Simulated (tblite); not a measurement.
## Run report: C$_{3}$H$_{9}$FOSi$_{2}$, geometry relaxation

The run: geometry relaxation of C$_{3}$H$_{9}$FOSi$_{2}$. Method and program: GFN2-xTB geometry optimisation, gas phase (tblite 0.8.0).

It belongs to a series of runs on one base structure; here: terminal C group replaced by H.

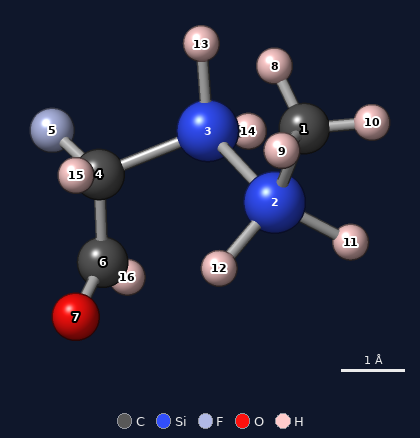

**Figure 1.** The starting structure (ball-and-stick view, seen at a tilt; atoms are numbered from 1 in the order of the input).

## Results in brief

- outcome: converged
- total energy: −632.0262 eV
- hardware: 1 CPU thread, shared host
- wall time: 2.3 s
- peak memory: 0.18 GiB

## Input
```
{"job": {"kind": "relax", "xc": "GFN2-xTB", "basis": "xTB"}, "charge": 0, "multiplicity": 1}
C      2.630600     0.449800     0.545300
Si     1.011900    -0.496300     0.613700
Si    -0.182500     0.120000    -1.130900
C     -1.744900     0.945600    -0.462000
F     -2.493500     1.432300    -1.468200
C     -2.585900    -0.084400     0.257100
O     -2.801300     0.129400     1.456900
H      2.618400     1.244400    -0.252300
H      2.823000     1.005900     1.500500
H      3.444000    -0.261200     0.359700
H      1.317800    -1.935700     0.635100
H      0.258500    -0.169800     1.845100
H      0.561100     1.128700    -1.905200
H     -0.493000    -0.979900    -2.043300
H     -1.394100     1.710900     0.271000
H     -2.977800    -0.963300    -0.234000
```

The first line tells a small driver script what to run in tblite; the rest is the geometry in Å.

Launched with:
```bash
OMP_NUM_THREADS=1 python <driver script> task.json out
```

## The program's output
```
step      E/eV     max force
  0    -631.13387    3.761
  1    -631.30965    4.147
  2    -631.43461    0.912
  3    -631.48664    0.740
  4    -631.57196    0.401
  5    -631.58759    0.300
  6    -631.61468    0.383
  7    -631.63788    0.450
  8    -631.67175    0.515
  9    -631.70110    0.525
 10    -631.72668    0.339
 11    -631.74587    0.401
 12    -631.76146    0.336
 13    -631.77699    0.367
 14    -631.79166    0.275
 15    -631.80350    0.330
 16    -631.81502    0.330
 17    -631.82730    0.261
 18    -631.84037    0.268
 19    -631.85455    0.246
 20    -631.86631    0.292
 21    -631.87390    0.242
 22    -631.87716    0.607
 23    -631.88359    0.160
 24    -631.88842    0.141
 25    -631.89533    0.252
 26    -631.90071    0.286
 27    -631.90490    0.205
 28    -631.90867    0.132
 29    -631.91118    0.152
 30    -631.91406    0.186
 31    -631.91699    0.157
 32    -631.91961    0.169
 33    -631.92130    0.109
 34    -631.92227    0.065
 35    -631.92280    0.058
 36    -631.92340    0.073
 37    -631.92403    0.068
 38    -631.92473    0.068
 39    -631.92535    0.076
 40    -631.92596    0.076
 41    -631.92661    0.079
 42    -631.92726    0.081
 43    -631.92771    0.051
 44    -631.92795    0.049
 45    -631.92814    0.049
 46    -631.92844    0.072
 47    -631.92887    0.081
 48    -631.92938    0.057
 49    -631.92984    0.050
 50    -631.93025    0.056
 51    -631.93073    0.085
 52    -631.93136    0.088
 53    -631.93202    0.055
 54    -631.93256    0.059
 55    -631.93304    0.064
 56    -631.93355    0.101
 57    -631.93425    0.087
 58    -631.93537    0.072
 59    -631.93615    0.064
 60    -631.93696    0.076
 61    -631.93813    0.091
 62    -631.93999    0.134
 63    -631.94261    0.158
 64    -631.94484    0.168
 65    -631.94135    0.398
 66    -631.94763    0.092
 67    -631.94839    0.071
 68    -631.95060    0.085
 69    -631.95202    0.159
 70    -631.95452    0.158
 71    -631.95833    0.128
 72    -631.96171    0.091
 73    -631.96319    0.166
 74    -631.96416    0.214
 75    -631.96658    0.092
 76    -631.96749    0.063
 77    -631.96887    0.087
 78    -631.97011    0.091
 79    -631.97239    0.121
 80    -631.97520    0.129
 81    -631.97688    0.114
 82    -631.97781    0.246
 83    -631.97869    0.141
 84    -631.97944    0.116
 85    -631.98069    0.065
 86    -631.98215    0.075
 87    -631.98358    0.095
 88    -631.98450    0.062
 89    -631.98495    0.067
 90    -631.98525    0.071
 91    -631.98571    0.068
 92    -631.98626    0.058
 93    -631.98682    0.061
 94    -631.98732    0.065
 95    -631.98780    0.058
 96    -631.98833    0.054
 97    -631.98890    0.057
 98    -631.98938    0.047
 99    -631.98968    0.045
100    -631.98991    0.052
101    -631.99021    0.072
102    -631.99076    0.115
103    -631.99186    0.148
104    -631.99314    0.155
105    -631.99415    0.076
106    -631.99473    0.095
107    -631.99516    0.087
108    -631.99573    0.079
109    -631.99764    0.060
110    -631.99895    0.118
111    -632.00036    0.108
112    -632.00112    0.068
113    -632.00180    0.051
114    -632.00242    0.064
115    -632.00313    0.066
116    -632.00372    0.093
117    -632.00442    0.104
118    -632.00511    0.082
119    -632.00567    0.072
120    -632.00597    0.052
121    -632.00616    0.039
122    -632.00629    0.037
123    -632.00653    0.042
124    -632.00679    0.045
125    -632.00726    0.066
126    -632.00790    0.069
127    -632.00881    0.077
128    -632.00998    0.085
129    -632.01144    0.102
130    -632.01289    0.092
131    -632.01407    0.078
132    -632.01477    0.111
133    -632.01558    0.068
134    -632.01629    0.080
135    -632.01727    0.057
136    -632.01797    0.056
137    -632.01864    0.043
138    -632.01903    0.055
139    -632.01936    0.054
140    -632.01983    0.064
141    -632.02047    0.062
142    -632.02105    0.071
143    -632.02162    0.073
144    -632.02213    0.055
145    -632.02259    0.051
146    -632.02302    0.048
147    -632.02345    0.047
148    -632.02386    0.064
149    -632.02418    0.056
150    -632.02441    0.033
151    -632.02454    0.028
152    -632.02462    0.028
153    -632.02469    0.021
154    -632.02475    0.016
155    -632.02482    0.018
156    -632.02490    0.031
157    -632.02498    0.033
158    -632.02503    0.022
159    -632.02507    0.015
160    -632.02509    0.011
161    -632.02512    0.015
162    -632.02515    0.017
163    -632.02519    0.022
164    -632.02525    0.029
165    -632.02532    0.029
166    -632.02544    0.030
167    -632.02559    0.033
168    -632.02574    0.027
169    -632.02584    0.026
170    -632.02591    0.016
171    -632.02597    0.017
172    -632.02603    0.016
173    -632.02607    0.018
174    -632.02609    0.013
175    -632.02610    0.011
176    -632.02613    0.010
177    -632.02616    0.014
178    -632.02619    0.014
179    -632.02621    0.008
```

## Trajectory as extended XYZ (Å, eV, eV/Å), 7 of the 180 frames kept, from step=0 to step=179
```
16
Properties=species:S:1:pos:R:3:forces:R:3 step=0 energy=-631.13387
C     2.6306    0.4498    0.5453    0.6200   1.2610   0.2100
Si    1.0119   -0.4963    0.6137    0.3590  -0.7470   1.6860
Si   -0.1825    0.1200   -1.1309    0.1750  -0.0330  -1.7340
C    -1.7449    0.9456   -0.4620    0.0390  -1.0900   0.7650
F    -2.4935    1.4323   -1.4682   -0.4280   0.9270  -0.9090
C    -2.5859   -0.0844    0.2571    0.1730   1.8890   3.2480
O    -2.8013    0.1294    1.4569    0.2000  -1.1100  -1.9270
H     2.6184    1.2444   -0.2523    0.1750  -0.9170   0.6790
H     2.8230    1.0059    1.5005    0.0330  -0.6720  -0.8290
H     3.4440   -0.2612    0.3597   -0.0780   0.5710   0.0720
H     1.3178   -1.9357    0.6351   -0.0260   0.0570   0.0750
H     0.2585   -0.1698    1.8451    0.2070  -0.1290  -0.0160
H     0.5611    1.1287   -1.9052   -0.2860   0.0390  -0.1280
H    -0.4930   -0.9799   -2.0433   -0.2490   0.0910  -0.1420
H    -1.3941    1.7109    0.2710   -0.8280  -0.0300  -0.5750
H    -2.9778   -0.9633   -0.2340   -0.0880  -0.1080  -0.4750
16
Properties=species:S:1:pos:R:3:forces:R:3 step=30 energy=-631.91406
C     2.7458    0.4433    0.6479    0.0220   0.0510   0.0020
Si    1.0915   -0.4928    0.7334   -0.1390  -0.1190   0.0340
Si   -0.2088    0.1041   -1.0972    0.0940  -0.0190  -0.0110
C    -1.8740    0.9710   -0.5512    0.0290   0.0260  -0.0510
F    -2.5545    1.3040   -1.7048   -0.0840  -0.0180   0.0100
C    -2.5970   -0.0187    0.2484   -0.0090   0.0470  -0.1050
O    -2.2865   -0.3435    1.3674   -0.0050  -0.0460   0.0990
H     2.7197    1.2207   -0.1079    0.0680   0.0710  -0.0280
H     2.9762    0.9151    1.5965    0.0400   0.0390   0.0360
H     3.5726   -0.2173    0.4117    0.0050  -0.0180  -0.0340
H     1.4055   -1.9288    0.6850   -0.0320  -0.0240  -0.0110
H     0.4582   -0.2189    2.0225   -0.0050   0.0180   0.0340
H     0.3512    1.1375   -1.9828   -0.0310  -0.0440  -0.0500
H    -0.7175   -0.9744   -1.9592    0.0750   0.0520  -0.0020
H    -1.6824    1.9000   -0.0159    0.0500   0.0020   0.0620
H    -3.4075   -0.5250   -0.3052   -0.0780  -0.0190   0.0170
16
Properties=species:S:1:pos:R:3:forces:R:3 step=60 energy=-631.93696
C     2.7494    0.4490    0.6536    0.0160  -0.0110  -0.0240
Si    1.0631   -0.4475    0.7476    0.0400   0.0640  -0.0010
Si   -0.1766    0.0838   -1.1435    0.0270  -0.0210  -0.0130
C    -1.8489    0.9105   -0.5551    0.0280   0.0070  -0.0190
F    -2.5651    1.3319   -1.6572   -0.0390  -0.0100   0.0030
C    -2.6140   -0.0567    0.2412    0.0070   0.0120   0.0240
O    -2.2356   -0.5226    1.2895    0.0010   0.0190  -0.0640
H     2.7149    1.3078   -0.0123    0.0020   0.0130   0.0540
H     3.0668    0.8017    1.6318   -0.0180  -0.0140  -0.0470
H     3.5322   -0.2068    0.2849   -0.0220  -0.0200  -0.0190
H     1.3149   -1.8935    0.8037    0.0000  -0.0120   0.0230
H     0.4146   -0.0229    1.9864   -0.0110  -0.0030   0.0690
H     0.3298    1.1288   -2.0452    0.0220   0.0020  -0.0140
H    -0.6000   -1.0096   -2.0248   -0.0370  -0.0140  -0.0010
H    -1.5912    1.8056    0.0157   -0.0550  -0.0140   0.0500
H    -3.5620   -0.3830   -0.2275    0.0390   0.0030  -0.0220
16
Properties=species:S:1:pos:R:3:forces:R:3 step=90 energy=-631.98525
C     2.7439    0.4089    0.6095   -0.0100  -0.0230   0.0180
Si    0.9894   -0.2974    0.8524   -0.0070   0.0100  -0.0160
Si   -0.1554    0.0928   -1.1315   -0.0010   0.0120  -0.0120
C    -1.8304    0.9188   -0.5501   -0.0190  -0.0070   0.0130
F    -2.5661    1.4381   -1.5942   -0.0030  -0.0240  -0.0010
C    -2.5471   -0.1633    0.1294   -0.0210   0.0280  -0.0390
O    -2.0806   -0.8004    1.0446    0.0270   0.0000   0.0660
H     2.7106    1.4554    0.3189    0.0100  -0.0010   0.0000
H     3.3284    0.3454    1.5214    0.0100  -0.0200   0.0180
H     3.2885   -0.1257   -0.1626    0.0020  -0.0140  -0.0180
H     1.0773   -1.7274    1.1690    0.0310   0.0180  -0.0060
H     0.4036    0.4007    2.0018   -0.0040   0.0260   0.0260
H     0.3321    1.0758   -2.1080    0.0180   0.0050  -0.0160
H    -0.5747   -1.0744   -1.9177    0.0020   0.0210  -0.0190
H    -1.6029    1.7500    0.1206   -0.0050  -0.0130   0.0070
H    -3.5242   -0.4208   -0.3151   -0.0290  -0.0190  -0.0190
16
Properties=species:S:1:pos:R:3:forces:R:3 step=119 energy=-632.00567
C     2.8204    0.2986    0.6041   -0.0050  -0.0240   0.0300
Si    0.9930   -0.1741    0.8682   -0.0240  -0.0010  -0.0030
Si   -0.1563    0.2413   -1.1097    0.0180  -0.0020   0.0020
C    -1.9296    0.8766   -0.5858   -0.0120   0.0080   0.0100
F    -2.6701    1.2408   -1.6915   -0.0080  -0.0190   0.0290
C    -2.5600   -0.2237    0.1496    0.0160   0.0080   0.0230
O    -2.1033   -0.6974    1.1641    0.0130   0.0140  -0.0430
H     2.9435    1.3711    0.4987   -0.0060   0.0540  -0.0470
H     3.4286   -0.0059    1.4507   -0.0070  -0.0300  -0.0130
H     3.2369   -0.1679   -0.2844   -0.0090  -0.0080   0.0180
H     0.9479   -1.5978    1.2183   -0.0030  -0.0030   0.0110
H     0.4998    0.6166    2.0026   -0.0010   0.0030   0.0050
H     0.2735    1.2966   -2.0380    0.0040   0.0060   0.0130
H    -0.4506   -0.9199   -1.9602    0.0080   0.0000  -0.0200
H    -1.8217    1.7676    0.0364    0.0040   0.0000  -0.0140
H    -3.4596   -0.6461   -0.3345    0.0120  -0.0060  -0.0010
16
Properties=species:S:1:pos:R:3:forces:R:3 step=149 energy=-632.02418
C     2.7721    0.1817    0.5899    0.0130  -0.0010  -0.0030
Si    0.9118   -0.1136    0.8956    0.0030   0.0460   0.0080
Si   -0.1169    0.3928   -1.1285   -0.0550   0.0100   0.0020
C    -1.9609    0.8347   -0.6304    0.0130  -0.0070  -0.0070
F    -2.7663    1.0164   -1.7345   -0.0010  -0.0100   0.0080
C    -2.4387   -0.2652    0.2084    0.0010   0.0130  -0.0260
O    -1.8697   -0.6329    1.2115   -0.0040  -0.0070  -0.0050
H     2.9893    1.2268    0.3850   -0.0200  -0.0200   0.0070
H     3.3654   -0.1077    1.4516   -0.0040   0.0010   0.0010
H     3.1310   -0.3936   -0.2595    0.0040  -0.0060   0.0170
H     0.7546   -1.5128    1.2977    0.0060  -0.0190  -0.0050
H     0.5008    0.7663    1.9980    0.0190   0.0030  -0.0190
H     0.2818    1.5743   -1.9078    0.0000  -0.0040   0.0010
H    -0.2861   -0.6749   -2.1245    0.0020   0.0050   0.0050
H    -1.9490    1.7802   -0.0851    0.0110   0.0000   0.0100
H    -3.3269   -0.7961   -0.1790    0.0110  -0.0040   0.0050
16
Properties=species:S:1:pos:R:3:forces:R:3 step=179 energy=-632.02621
C     2.7792    0.1652    0.5972   -0.0030   0.0010   0.0010
Si    0.9111   -0.0953    0.8817    0.0030  -0.0040  -0.0060
Si   -0.1280    0.4115   -1.1383    0.0030   0.0010  -0.0060
C    -1.9675    0.8389   -0.6173   -0.0030   0.0030  -0.0020
F    -2.7844    1.0391   -1.7088   -0.0020   0.0000  -0.0070
C    -2.4271   -0.2833    0.1996    0.0020  -0.0010  -0.0040
O    -1.8516   -0.6602    1.1959   -0.0050  -0.0030   0.0040
H     3.0082    1.1920    0.3278    0.0000   0.0010  -0.0030
H     3.3459   -0.0680    1.4931    0.0040   0.0000   0.0020
H     3.1564   -0.4707   -0.1986   -0.0010  -0.0030  -0.0020
H     0.7405   -1.4904    1.2948    0.0010  -0.0010   0.0020
H     0.5106    0.8092    1.9668   -0.0020   0.0040   0.0060
H     0.2548    1.5965   -1.9203   -0.0040  -0.0040   0.0060
H    -0.3004   -0.6553   -2.1345    0.0020   0.0030   0.0040
H    -1.9523    1.7720   -0.0513    0.0020   0.0020   0.0030
H    -3.3032   -0.8248   -0.1993    0.0010   0.0010   0.0010
```

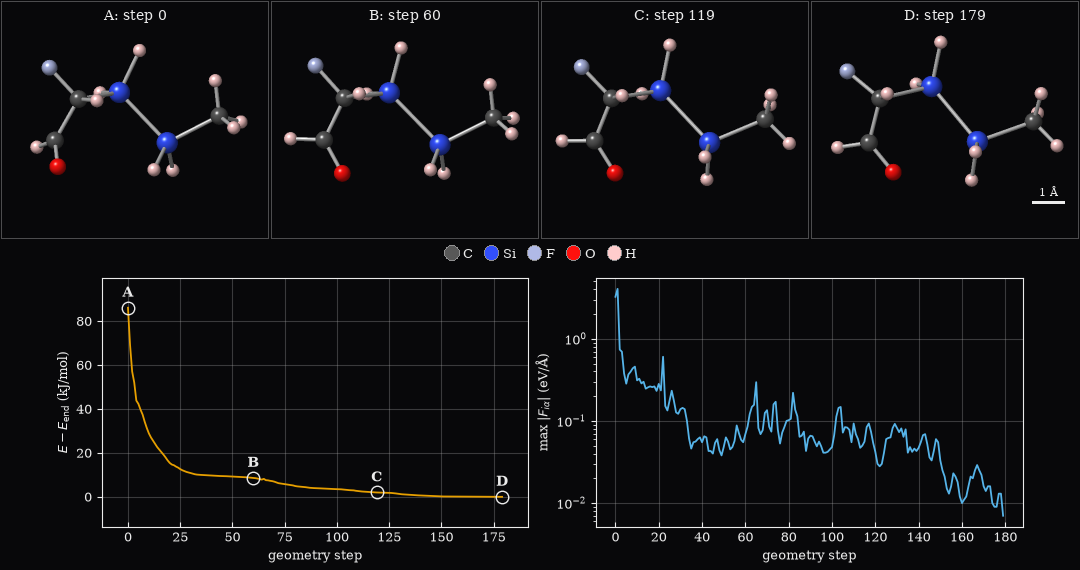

**Figure 2.** Frames of the relaxation (ball-and-stick view, seen at a tilt) above the curves, on which the letters mark them (steps are counted from 0).

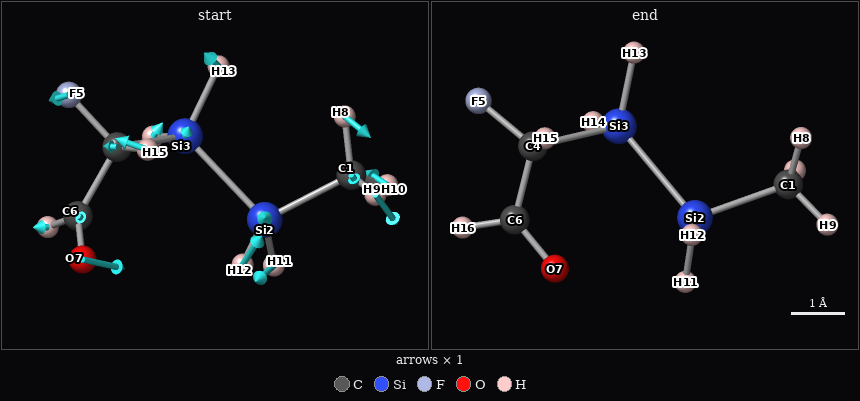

**Figure 3.** Before (left) and after (right) the relaxation, at one scale (ball-and-stick view, seen at a tilt). The teal arrows give the displacements, at true length. Over 179 geometry steps the energy falls by 86.1 kJ/mol. The largest force component goes from 3.2 to 0.007 eV/Å. O7 moves most after the best rigid fit: 1.26 Å. Largest moves by element: O 1.26 Å, H 1.17 Å, F 0.57 Å, Si 0.50 Å, C 0.31 Å. Distances before and after: Si2–Si3 2.202 → 2.327 Å, Si3–C4 1.889 → 1.959 Å, C4–C6 1.512 → 1.462 Å, C1–H8 1.126 → 1.086 Å. Among the angles that change: Si2–Si3–H13 109.5° → 121.4°, C4–Si3–H14 112.0° → 103.2°, C4–C6–H16 122.7° → 115.1°. (Atoms are counted from 1 in the order of the input.)

Hardware used: one thread of Arm Neoverse N1. The machine was shared with other jobs.
